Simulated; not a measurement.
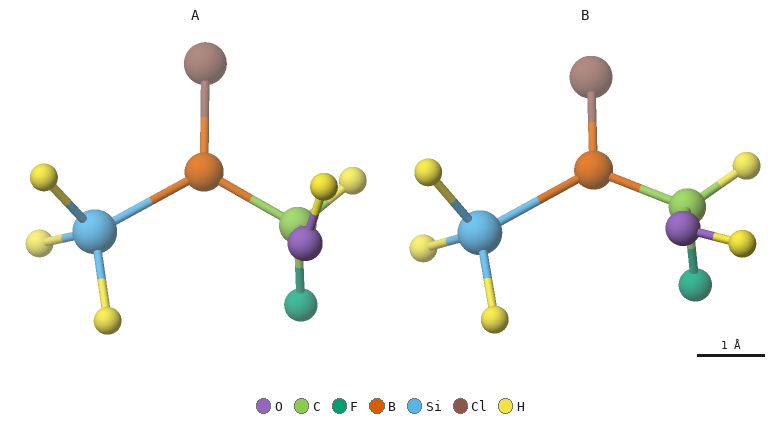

Two geometries of CH₅BClFOSi (coarse preliminary run), drawn at one scale. One is the start of a relaxation, the other its converged end. A ball-and-stick model, seen at a tilt.

Theory: RKS PBE-D4/def2-SVP. (force threshold 0.03 eV/Å; at most 200 steps)

Which of the two is the end point?

Answer. Structure B is the relaxed one. The start comes from a force field. Over 19 geometry steps the energy falls by 0.541 eV. Largest force component: 1.7 eV/Å at the start, 0.016 eV/Å at the end. An H atom moves most after the best rigid fit: 0.96 Å. By element the largest moves are H 0.96 Å, Cl 0.42 Å, F 0.31 Å, C 0.30 Å, O 0.29 Å, B 0.12 Å. Some distances before and after: B–Si 1.919 → 2.026 Å, C–O 1.465 → 1.379 Å, B–Cl 1.823 → 1.757 Å, B–C 1.643 → 1.595 Å. Bond angles that change, for instance: F–C–B 111.6° → 100.8°, B–C–H 107.2° → 116.3°, C–O–H 104.5° → 109.2°. Among other motions, groups turn about C–O by about 85°. Cost: 40 s on 4 threads of Arm Neoverse V1 (shared host).
